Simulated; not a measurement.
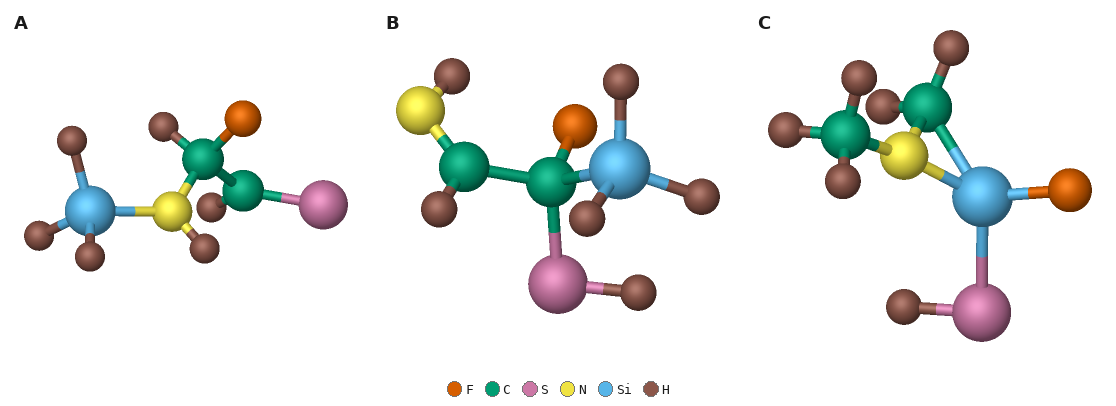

Figure made from data computed with an electronic-structure code.

Which panel belongs to which SMILES?
(1) [H]/N=C\[C@@](F)([SiH3])S
(2) CN1C[Si@]1(F)S
(3) F[C@@H](C=S)N[SiH3]

Answer. A is (3), B is (1), C is (2).

Run times: 3 timed runs behind this took 25 to 53 s of wall time each, on 2 threads of AMD EPYC 7R13, plus one NVIDIA H100 GPU for 2 of the runs. Shared hosts and GPUs; development build.
